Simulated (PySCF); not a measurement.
Consider C6H11BO2Si (SMILES COC1=COC=C(C)[SiH2]B1).

The calculation's input:

```
{"job": {"kind": "nmr", "xc": "PBE0", "basis": "pcSseg-1"}, "charge": 0, "multiplicity": 1}
C      3.694697     0.358915     0.155919
O      2.835562    -0.743769     0.047661
C      1.457726    -0.498560     0.024978
C      0.807812    -1.651984    -0.311129
O     -0.461571    -2.055386    -0.344144
C     -1.628722    -1.409820    -0.079756
C     -1.985837    -0.125350    -0.098497
C     -3.403268     0.216006     0.248069
Si    -0.832194     1.316196    -0.508993
B      0.856657     0.865077     0.335827
H      4.693063    -0.020768    -0.060527
H      3.686214     0.785220     1.164466
H      3.437207     1.143774    -0.563775
H      1.443364    -2.517463    -0.488950
H     -2.371078    -2.182259     0.115946
H     -3.424910     0.897307     1.096902
H     -3.869878     0.729115    -0.591002
H     -3.990934    -0.667523     0.492441
H     -1.556897     2.520030    -0.053680
H     -0.838638     1.442286    -1.984256
H      1.442705     1.615896     1.020839
```

Launched as:

```sh
OMP_NUM_THREADS=1 python probes_run.py task.json out
```

Geometry: GFN2-xTB.

Level of theory: PySCF 2.14.0, PBE0/pcSseg-1, SCF density, gas phase, non-relativistic.

Question: What can the converged electron density and electron localisation function tell about the bonding?

Answer: C–O (1.33 Å): ρ is about 2.4 e/Å³ halfway; the ELF peaks at about 0.90 between the atoms; a shared but strongly polarised pair.
C–C (1.33 Å): ρ is about 2.3 e/Å³ halfway; the ELF peaks at about 0.95 between the atoms: a short, multiple covalent bond.
C–B (1.52 Å): ρ is about 1.5 e/Å³ halfway; the ELF peaks at about 0.95 between the atoms, as expected for localised, covalent bonding.
C–H (1.09 Å): ρ is about 2.1 e/Å³ halfway; the ELF climbs to about 1 towards the hydrogen, as it does in any bond to H; an ordinary covalent bond to hydrogen.

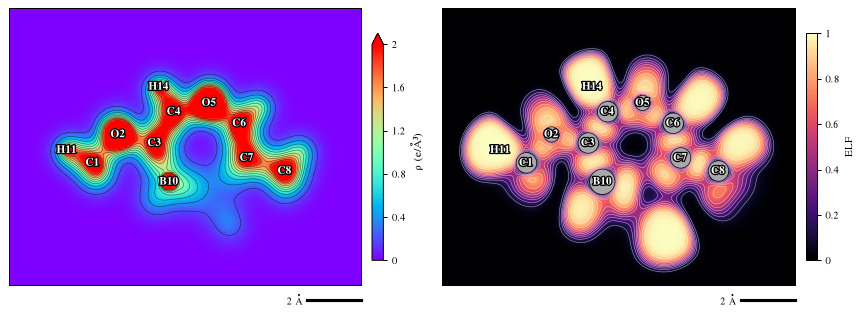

Computed electron density and electron localisation function on the plane of atoms O5, C4 and H14, in this order. Grey discs cover the atomic cores in the ELF map. 

The PBE0/pcSseg-1 NMR shielding run behind this (21 atoms in its input) took 60 s on one thread of Arm Neoverse V2, with a peak memory of 1.1 GiB. The host was shared, so the time is rough.
